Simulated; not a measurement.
# Molecular dynamics, with input and output: CH₂O₂ (part 2 of 2)

CH₂O₂ (disordered cell, 40 atoms in the cell); DFT PBE, scalar-relativistic, plane waves, PAW, no spin polarisation; cutoff 420 eV, 1×1×1 k-mesh, Fermi–Dirac smearing of 0.05 eV. It belongs to a series of runs on one base structure; here: dynamics from the last frame of the run before.

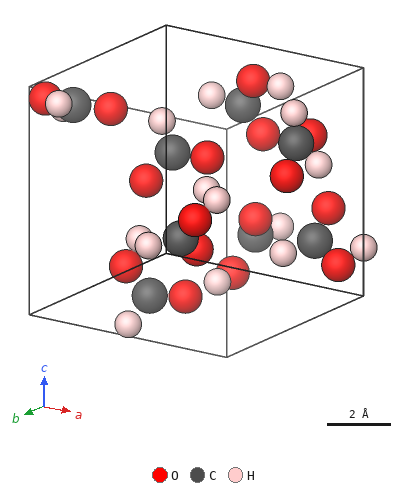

*The geometry at step 190 of the log (spheres-only view of the cell of the calculation, seen at an oblique angle).*

```
[...]
--- Per-component energies (eV) ---
  E_band       = -1279.417606
  E_kinetic    = 3717.009477
  E_local      = -11495.530367  (includes V_loc(G=0)·N_el)
  E_nonlocal   = 1016.342237
  E_hartree    = 4128.014056
  E_xc         = -1684.425444
  E_vxc        = -2134.614441  (∫ρ·V_xc dr)
  E_paw        = -3334.188003  (= ΣΔE_a)
  E_vpaw       = -638.673526  (= ΣTr[D̂ρ^β])
  E_aug_tail   = 0.020117  (compensation charges beyond the density's cutoff)
  E_ewald      = -3677.994264
  E_smearing   = -0.000000  (= −TS)
  E_closure    = -0.000000  (closes the sum)
  Σ components = -11330.752190   (vs F -11330.752190, Δ=0.00e0)
--- Forces (eV/Å), atoms counted from 1 ---
  atom   1  O     -0.85329941     0.04484149    -2.80702613
  atom   2  C     -0.11925492    -0.07329144     1.57710103
  atom   3  O      0.30308098     1.11631386    -1.42012549
  atom   4  H      1.34446281    -1.77716393     1.62583193
  atom   5  H      0.04316408    -0.28764342     0.96980961
  atom   6  O     -0.16304160    -0.96362175     0.77470228
  atom   7  C      1.36904813    -2.74759668    -2.44136434
  atom   8  O     -2.37499893     1.53842244     1.05611704
  atom   9  H      1.07480092     1.31928373    -0.68891764
  atom  10  H      1.13444418     0.15538837     0.96818722
  atom  11  O     -0.72322362    -0.66741751     0.68630725
  atom  12  C      1.33044015     2.57675996    -2.37850620
  atom  13  O     -0.47550968    -0.68698787     2.33635143
  atom  14  H     -0.21295135    -0.89515956    -0.26626513
  atom  15  H     -0.26828616     0.21547022    -0.23285927
  atom  16  O      1.63724079    -1.39020368     3.61076467
  atom  17  C     -0.35169874     0.58118071    -0.58334737
  atom  18  O     -0.39120095    -0.24408736    -0.43410606
  atom  19  H     -0.73589730    -0.01048669    -1.26606954
  atom  20  H     -0.38195782     2.04497113    -1.05116071
  atom  21  O      2.30075873    -2.65099779     0.21578566
  atom  22  C     -6.75884260     5.22831548    -3.37856856
  atom  23  O      4.26202948    -4.66051082     3.66135993
  atom  24  H     -0.48396002     2.35875919    -0.20179461
  atom  25  H      0.21630373     0.01707178    -0.08062154
  atom  26  O     -1.94071910     0.55668628    -0.96916588
  atom  27  C      0.31120616    -0.85671192     0.14456468
  atom  28  O      0.12999797     0.49724312    -0.23854617
  atom  29  H      1.03062469     0.06404408     0.37470574
  atom  30  H     -0.18985585     0.19409225     0.51441974
  atom  31  O     -0.24259846    -0.78796215    -1.34691225
  atom  32  C      2.40586153    -0.00896914     3.01303340
  atom  33  O     -1.00634189    -0.25119468    -1.07068387
  atom  34  H     -0.98015966     1.19443386     0.57200778
  atom  35  H     -0.23581231    -0.90854179    -1.30455724
  atom  36  O      1.17185632     0.00880761    -2.83293793
  atom  37  C      0.61544023    -0.32130533    -1.70940538
  atom  38  O     -1.27199583    -0.40465511     2.22777806
  atom  39  H     -0.31751817     0.43534743     1.51053976
  atom  40  H     -0.20163797     0.44706118     0.86355672
  max |Σ_I F_I| component: 1.74e-5 eV/Å
--- MD trajectory: 380 steps, t = 0.0 → 190.0 fs ---
  final state: T = 1024.6 K   F+E_penalty+E_count = -11330.75219033 eV   E_kin = 5.297363 eV
```

**Trajectory as extended XYZ (Å, eV, eV/Å), 5 of the 381 frames kept, from step=0 to step=380**
```
40
Lattice="7.6835 0.0000 0.0000 0.0000 7.6835 0.0000 0.0000 0.0000 7.6835" Properties=species:S:1:pos:R:3:forces:R:3 step=0 time_fs=0.0 energy=-11330.26668 temperature=975.0
O     4.0940    3.2911    4.8791   -2.1762  -0.4083   1.3606
C     2.9398    3.9882    5.1336    0.8500   2.5159  -2.9901
O     2.6967    5.1193    4.6626    0.6901  -2.2712   0.6069
H     4.5877    3.4709    4.0731    0.3036   0.7797  -0.9776
H     2.1873    3.4384    5.6806   -0.0008  -0.4247   0.7548
O     2.9377    7.0204    2.3550   -0.8736   0.2746  -1.6252
C     3.5552    7.1263    1.1532    1.9207   1.8992  -0.2677
O     4.7382    6.7718    0.9499   -2.3804  -0.2585   0.0496
H     3.2548    6.2310    2.7905    0.6175  -0.7804   1.2025
H     3.0465    7.9176    0.5047    0.3963  -1.0730   0.6372
O     6.8682    1.1219    5.0227   -1.2306  -5.5891   2.9591
C     5.7316    0.5444    4.6726   -3.1754   0.8754  -1.6747
O     4.8302    0.9487    3.9102    2.0753  -0.2031   0.8151
H     7.2214    1.8810    4.7198    0.9488   4.6727  -2.6431
H     5.4437   -0.4014    5.1601    1.2119  -0.0548   0.6004
O     2.5345    2.4614    1.7074   -0.6698   1.7553  -0.4759
C     3.4360    3.4596    1.7812   -0.5946   0.2179  -1.4693
O     4.5705    3.3872    2.1465    0.6395  -0.0019   1.5501
H     2.7690    1.8437    2.3759    0.6775  -1.8881   1.3134
H     3.1198    4.3696    1.2932   -1.0120   0.5380  -0.4108
O     7.4556    5.7797    7.5237   -2.8385   0.5087   0.6269
C     8.5437    6.3681    7.7375    4.4236   0.4940  -0.3223
O     9.6765    5.9744    7.2882   -2.1562   0.8633   1.3306
H     7.1865    4.9388    7.0273    0.6904  -0.3484  -0.4089
H     8.4577    7.3214    8.4269   -0.0077  -1.6154  -1.2541
O    -0.7295    6.4931    2.6135   -0.3223  -1.8405  -0.2326
C    -0.1545    5.9130    3.6742    1.2901   0.3136   3.1466
O    -0.5768    5.0117    4.4444    0.9908   2.3222  -2.8208
H    -1.2263    5.7543    2.2031   -1.0050   0.4187  -0.4451
H     0.7950    6.5759    3.8067   -0.9446  -1.4084   0.6584
O     6.5433    1.0811    0.9845    1.6789   2.0298  -1.3210
C     7.1072    2.2656    1.4647   -1.6586  -0.0325   1.6701
O     6.8742    2.7165    2.5993    1.8922  -1.1107  -2.5808
H     6.0510    0.5731    1.6100   -0.8140  -0.8085   1.6174
H     7.5587    2.7574    0.5592    0.1593  -0.2903   1.1567
O     4.5546    2.5340    7.3367   -0.3722   0.5525  -0.7790
C     5.2674    3.5777    6.9037    0.2588  -2.0592   1.1682
O     6.4754    3.6223    6.8253    1.1916  -0.3948  -0.3750
H     5.0801    1.7810    7.6712    0.8268  -0.0955  -0.0442
H     4.6955    4.4143    6.7038   -1.5012   1.9257  -0.1063
40
Lattice="7.6835 0.0000 0.0000 0.0000 7.6835 0.0000 0.0000 0.0000 7.6835" Properties=species:S:1:pos:R:3:forces:R:3 step=95 time_fs=47.5 energy=-11331.03949 temperature=860.7
O     4.0436    3.2963    4.9115    0.1193   0.0483  -0.9036
C     3.0230    4.1349    4.7289   -0.5902  -0.2802   2.5681
O     2.8997    5.1543    4.1103    0.5609   1.1148  -0.8885
H     4.7334    3.3432    4.1960   -0.5606   0.3933   0.1592
H     2.2158    3.9275    5.4419   -0.1272  -0.7056   0.1772
O     2.8601    6.6164    2.1029    0.2897  -1.1213   1.2334
C     3.7351    7.0669    1.2652   -2.0970   3.2821  -1.9319
O     4.9110    6.8791    1.1451    1.3958  -1.3323  -0.2236
H     3.2795    5.9362    2.7399   -0.5540   0.2713  -0.0212
H     3.2210    7.9041    0.6398    0.7732  -1.1069   0.4897
O     6.5446    1.4748    5.4154   -0.8280  -3.4996   0.3048
C     5.6830    0.5899    4.8161    1.0158  -0.3280   2.3544
O     5.0023    0.7704    3.8724   -1.4599   1.2281  -2.6066
H     6.6593    2.1211    4.7539    0.8144   2.3399  -1.6451
H     5.5784   -0.3539    5.3255    0.4946  -0.6580   1.0467
O     2.3784    2.0633    1.8964   -1.6591   1.4225  -1.4852
C     2.8036    3.3093    1.8596    1.2454   2.4457  -0.5196
O     3.8592    3.7819    2.3064   -0.7053  -1.5710  -0.8994
H     2.8097    1.5466    2.5402    1.6192  -1.3746   1.6930
H     2.1356    4.0676    1.3349    0.0912  -1.3021   0.1462
O     7.4533    6.3172    7.5645    0.4638  -2.7148  -1.4764
C     8.7883    6.5298    7.5837   -1.4376   0.8442   0.2740
O     9.6836    5.8482    7.1806    0.6882  -1.5859  -0.8522
H     7.2658    5.3522    7.1008    0.4699   2.0923   0.7712
H     9.0134    7.4798    8.0501   -0.3333   0.7678   0.2916
O    -0.8817    6.5510    2.6219    1.2957   0.1904  -0.1821
C    -0.2189    6.0279    3.6605    1.4875   1.8563   1.2514
O    -0.5591    5.0773    4.3241    0.2422  -0.0183  -0.5625
H    -1.5976    6.0566    2.1251   -0.0891   0.2670   0.5641
H     0.7471    6.7924    3.9847   -2.3370  -1.9350  -0.9873
O     7.0482    1.2022    0.9634   -0.4206   0.3390   2.7451
C     6.9197    2.2551    1.8560    0.1579   0.2395  -1.1990
O     7.3992    2.2542    2.9652   -0.0946  -0.1614   0.3732
H     7.1341    0.4133    1.6367    0.0432   0.7228  -1.3455
H     6.3709    3.1797    1.4694    0.5771  -1.1833   0.0948
O     4.9704    2.2780    7.3520    1.8165   1.5636  -0.4045
C     5.6544    3.5339    7.0951   -2.7964  -1.1583   0.7879
O     6.6769    3.7269    6.4912    0.6549   0.0979   0.6539
H     5.5652    1.4644    7.1416   -0.6525   1.9904   0.4021
H     5.0319    4.4249    7.5008    0.4261  -1.4807  -0.2481
40
Lattice="7.6835 0.0000 0.0000 0.0000 7.6835 0.0000 0.0000 0.0000 7.6835" Properties=species:S:1:pos:R:3:forces:R:3 step=190 time_fs=95.0 energy=-11331.45530 temperature=1121.9
O     3.7923    3.1557    4.7844   -0.3967   2.1214  -1.7776
C     3.2810    4.3675    5.1831   -1.6134  -0.0313  -2.0876
O     2.8648    5.2519    4.3968    1.4558  -1.5168   0.5842
H     3.8398    3.2644    3.7337    0.3015  -0.3121   2.1225
H     2.9614    4.5030    6.2231    0.7807  -0.5753   0.2620
O     2.8106    6.3075    1.7898    2.6746   1.5809  -1.0540
C     4.0411    6.7476    1.1461   -4.6693   0.1217  -0.9417
O     5.1583    6.3534    1.2177    0.7247  -0.5949   0.7135
H     2.9522    5.7545    2.5875    0.5819  -0.2830   0.3532
H     3.6837    7.4417    0.3046    0.3680  -0.4493   1.0969
O     6.3248    1.0197    5.4272    1.7477   0.9593  -0.3141
C     5.3538    0.4191    4.8245   -2.2852  -2.7427   1.6939
O     5.0279    0.4736    3.6689   -0.3492   0.6381  -1.5444
H     6.9681    1.4892    4.6850   -1.1406  -0.2283   0.8202
H     4.7313   -0.3598    5.5133    1.2443   1.6224  -0.6752
O     2.3325    1.7432    2.0257   -0.4286  -0.7898   0.0246
C     2.6438    2.9924    1.8073   -2.1897   0.2588  -1.1907
O     3.6730    3.5846    1.7878    2.3006   0.3734   1.1898
H     2.8220    1.2257    2.6526    1.5626  -0.7413   0.7361
H     1.7093    3.4609    1.5147   -0.5766   0.6866  -0.4702
O     7.4421    6.4239    6.8974   -0.6377  -0.2448  -0.7189
C     8.7086    6.6879    6.9880    1.1413  -0.7695  -0.2429
O     9.6077    5.8800    6.8046   -0.1336  -0.0435   0.2059
H     7.3086    5.4879    6.4422   -0.3280   0.5635   0.9814
H     9.0136    7.6971    7.2107   -0.5274   1.0721   0.3924
O    -0.3734    6.8008    2.5420    2.2030  -0.2086   1.9797
C    -0.0663    5.9648    3.6596    0.8534   0.0144  -2.4156
O    -0.7509    4.9855    3.7893    0.1266  -0.1420   1.0062
H    -1.1639    6.5195    2.0136   -0.1861  -0.4009   0.5218
H     1.0212    6.1362    4.1831   -2.4331   0.2241  -1.0241
O     7.5881    1.2775    1.3691   -0.3477   0.1426  -0.3768
C     7.2507    2.1030    2.3448   -0.2895  -0.5149  -1.2919
O     7.6532    1.9220    3.4693    0.4640   0.2189   1.7935
H     7.9960    0.4365    1.8007   -0.7198   0.7873  -0.2160
H     6.5899    2.9344    2.0287    0.1959  -0.1501   0.0618
O     5.2236    2.6444    7.4943    0.1817  -0.1053  -0.1324
C     5.6566    3.8484    7.0906    0.3034   0.8128  -0.0095
O     6.6151    4.0934    6.3489   -0.6370  -1.1026   0.7044
H     5.7050    1.8104    7.1753    0.0798   1.5225  -0.2986
H     5.0597    4.7384    7.5448    0.5976  -1.7740  -0.4618
40
Lattice="7.6835 0.0000 0.0000 0.0000 7.6835 0.0000 0.0000 0.0000 7.6835" Properties=species:S:1:pos:R:3:forces:R:3 step=285 time_fs=142.5 energy=-11330.14991 temperature=847.8
O     3.4936    2.9593    4.7176   -3.3634  -3.0065  -1.0493
C     3.4138    4.1887    5.1413    1.9667   2.7321  -0.2019
O     3.2937    5.1359    4.3691   -0.9292  -0.0592   0.4652
H     2.6465    2.7346    4.0886    2.7337   0.8002   1.4716
H     3.7867    4.3853    6.1970   -0.7173  -0.5036  -0.7548
O     2.8677    5.9856    1.7215    1.2657  -0.9074   0.8071
C     3.9878    6.3379    1.0395    1.8344  -0.0203   3.2816
O     5.2076    6.0096    1.2133   -3.2341   0.1427  -0.6027
H     2.9163    5.3235    2.5488    1.0062   1.2958  -1.9391
H     3.7397    7.2905    0.5964   -0.1539   0.1817  -1.2890
O     5.9932    0.7630    5.5287   -1.0549  -0.1181   2.3025
C     5.0355    0.1861    4.8033   -0.9610   1.0118   1.2436
O     5.1143    0.2274    3.6138   -0.7576  -0.4981  -2.1665
H     6.6269    1.2857    5.0190    0.7857   0.2837  -1.2566
H     4.0919   -0.1442    5.4133    1.6635   0.0681  -0.6809
O     2.6859    1.2359    1.9004    2.0938   1.6579   0.5983
C     2.7101    2.5571    1.4109    1.1771   0.1025   1.5846
O     3.4864    3.4854    1.7303   -1.8990  -3.3049  -0.9317
H     3.4995    1.0608    2.4905   -0.8140   0.1347  -0.7151
H     1.7801    2.5315    0.8225    0.3501   0.9692  -0.5824
O     7.3171    6.4228    6.3761   -0.0941   0.3498  -0.6621
C     8.5924    6.6821    6.3849    1.8075  -2.5877   1.7407
O     9.4069    5.8227    6.8330   -0.7197   1.7882  -1.1912
H     7.1753    5.3690    6.4019   -0.0121   0.7791   0.2753
H     8.9650    7.6723    6.0369   -0.5658  -0.0675   0.0611
O     0.3240    6.6495    2.2149   -3.8794   0.5215  -1.6458
C     0.2434    5.8353    3.2257    3.1175   0.7818   3.3771
O    -0.7773    5.3137    3.5609   -1.2954  -1.4559   0.4081
H    -0.7775    6.5846    2.0239    2.6341   0.4193  -0.5622
H     1.2114    5.8655    3.9451   -1.4488  -0.3548  -1.7114
O     7.8117    1.6124    1.6777   -2.8546   3.8177  -2.0097
C     7.4126    2.4115    2.7173    2.3345  -3.3420   1.2793
O     7.8609    1.9287    3.7830   -1.3612   1.7869   0.5596
H     8.0127    0.7306    1.9780    0.7287  -1.2268   1.0043
H     6.8419    3.3932    2.6604    0.5325  -1.0825  -0.6020
O     5.3948    2.5571    7.4337   -0.6188   0.1521   0.9216
C     5.9752    3.7044    7.2275   -0.8941  -0.7133   1.4233
O     6.7243    4.0415    6.3626    1.8026  -0.6996  -2.7254
H     5.6206    1.8920    6.7867    0.5287  -1.3839  -1.3627
H     5.7104    4.3707    7.9772   -0.7346   1.5554   1.8376
40
Lattice="7.6835 0.0000 0.0000 0.0000 7.6835 0.0000 0.0000 0.0000 7.6835" Properties=species:S:1:pos:R:3:forces:R:3 step=380 time_fs=190.0 energy=-11330.75219 temperature=1024.6
O     3.2578    2.9431    4.8484   -0.8533   0.0448  -2.8070
C     3.2152    4.2229    5.0689   -0.1193  -0.0733   1.5771
O     3.6101    5.0955    4.3246    0.3031   1.1163  -1.4201
H     3.0902    3.1231    3.6479    1.3445  -1.7772   1.6258
H     2.7333    4.5343    5.9805    0.0432  -0.2876   0.9698
O     3.1164    6.0400    1.7191   -0.1630  -0.9636   0.7747
C     4.0229    6.4294    0.8451    1.3690  -2.7476  -2.4414
O     5.1771    5.9435    0.6353   -2.3750   1.5384   1.0561
H     3.2344    5.1842    2.2697    1.0748   1.3193  -0.6889
H     3.4400    6.9842    0.0339    1.1344   0.1554   0.9682
O     5.6121    0.9544    5.3252   -0.7232  -0.6674   0.6863
C     5.0849   -0.0476    4.5692    1.3304   2.5768  -2.3785
O     4.9483    0.1472    3.3305   -0.4755  -0.6870   2.3364
H     5.8502    1.8560    4.9417   -0.2130  -0.8952  -0.2663
H     4.9610   -0.9875    5.1310   -0.2683   0.2155  -0.2329
O     3.0844    0.9871    1.6167    1.6372  -1.3902   3.6108
C     3.0240    2.2575    1.4873   -0.3517   0.5812  -0.5833
O     3.2221    3.1761    2.2987   -0.3912  -0.2441  -0.4341
H     3.6325    0.7220    2.5069   -0.7359  -0.0105  -1.2661
H     2.7233    2.2792    0.4541   -0.3820   2.0450  -1.0512
O     7.3148    6.3803    5.9996    2.3008  -2.6510   0.2158
C     8.7278    6.5467    6.2186   -6.7588   5.2283  -3.3786
O     9.3468    5.7953    6.7926    4.2620  -4.6605   3.6614
H     7.2554    5.3222    6.0915   -0.4840   2.3588  -0.2018
H     8.9914    7.5506    5.8322    0.2163   0.0171  -0.0806
O     0.2222    6.5297    1.8285   -1.9407   0.5567  -0.9692
C     0.3159    5.7103    2.8620    0.3112  -0.8567   0.1446
O    -0.6036    5.1488    3.4285    0.1300   0.4972  -0.2385
H    -0.7589    6.5207    1.5186    1.0306   0.0640   0.3747
H     1.3900    5.5162    3.0396   -0.1899   0.1941   0.5144
O     7.9355    1.9633    1.8317   -0.2426  -0.7880  -1.3469
C     7.5333    2.3591    3.0354    2.4059  -0.0090   3.0130
O     8.0810    1.9055    4.0585   -1.0063  -0.2512  -1.0707
H     8.4771    1.0977    1.8475   -0.9802   1.1944   0.5720
H     6.9840    3.3295    3.2271   -0.2358  -0.9085  -1.3046
O     5.3471    2.3268    7.7334    1.1719   0.0088  -2.8329
C     6.2787    3.1997    7.2432    0.6154  -0.3213  -1.7094
O     6.5938    3.3765    6.0353   -1.2720  -0.4047   2.2278
H     5.2203    1.7521    6.8637   -0.3175   0.4353   1.5105
H     6.8952    3.6742    7.9879   -0.2016   0.4471   0.8636
```

**Summary**

| quantity | value |
| --- | --- |
| outcome | finished |
| mean temperature over the second half | 998 K |
| trajectory | 380 steps, 190 fs |
| ensemble | nvt_langevin |
| temperature in the input | 1000.0 K |
| time step | 0.5 fs |
| electrons treated | 144 |
| potential energy (free energy of the electrons) (last step) | −11330.7522 eV |
| Fermi energy (last step) | 1.203 eV |
| largest force (length of the vector) (last step) | 9.189 eV/Å |
| wall time | 17 min |
| peak memory | 0.58 GiB |

**Notes**

The k-point mesh may be coarse for a cell of this size, so the results may not be converged. So short a trajectory is not equilibrated. The logged temperature at the start can lie below the typed one, since it is counted over all degrees of freedom.

Hardware used: one thread of Intel Xeon Platinum 8275CL (Skylake/Cascade Lake). The host was shared, and the program was a development build.
